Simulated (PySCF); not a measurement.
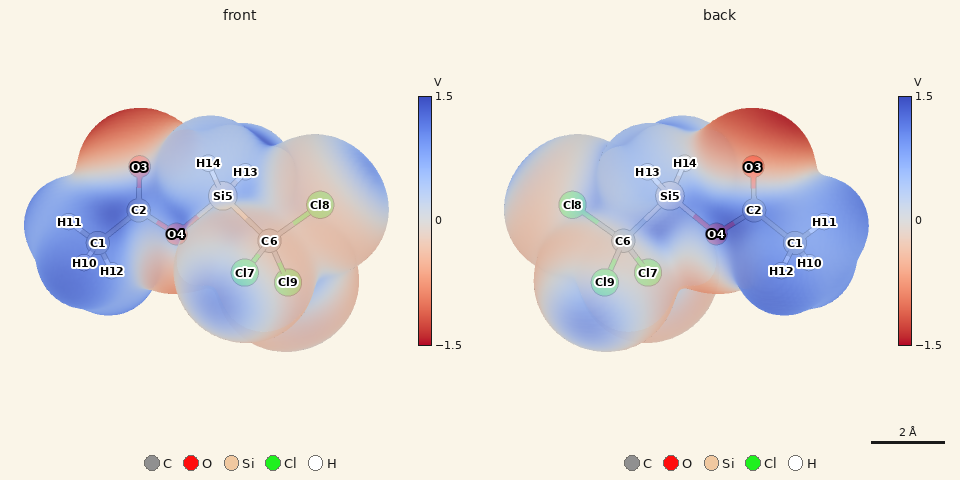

Figure 1: C₃H₅Cl₃O₂Si. The electrostatic potential painted on the density surface at 0.002 e/bohr³, seen from the front and from behind; the colour scale runs from red (negative) to blue (positive).

Geometry: PBE0-D3(BJ)/def2-SVP.

These are results of PySCF 2.14.0, CAM-B3LYP/def2-SVPD, SCF density, gas phase, not measurements.

```xyz
14

C    -2.6933   -0.2982   -0.0409
C    -1.4327    0.5019   -0.0346
O    -1.3570    1.7077   -0.0615
O    -0.3209   -0.2440    0.0054
Si    1.1129    0.6935    0.0077
C     2.4628   -0.6580    0.0517
Cl    2.3087   -1.6387    1.5243
Cl    4.0260    0.2092    0.0583
Cl    2.3494   -1.6900   -1.3895
H    -2.7453   -0.9044    0.8752
H    -3.5598    0.3689   -0.1037
H    -2.6818   -0.9960   -0.8904
H     1.2805    1.4437   -1.2569
H     1.2446    1.4915    1.2474
```

**Where is the surface potential most negative and most positive?**

The most negative region (about −1.4 V) lies over O3, the most positive (about +1.3 V) over C2 and Si5. Cl7 shows a σ-hole: about +0.9 V at the tip opposite its bond, against about −0.3 V on its flanks. Cl8 shows a σ-hole: about +0.9 V at the tip opposite its bond, against about −0.2 V on its flanks. Cl9 shows a σ-hole: about +0.9 V at the tip opposite its bond, against about −0.3 V on its flanks. O3 is a likely acceptor of a hydrogen bond.

**What dipole moment does the calculation give?**

Its dipole moment is 1.88 D.

Timing: the TDDFT CAM-B3LYP/def2-SVPD run behind this (14 atoms in its input) took 7.7 min (wall time) on one thread of Arm Neoverse V2, with a peak memory of 1.5 GiB. The host was shared with other jobs.
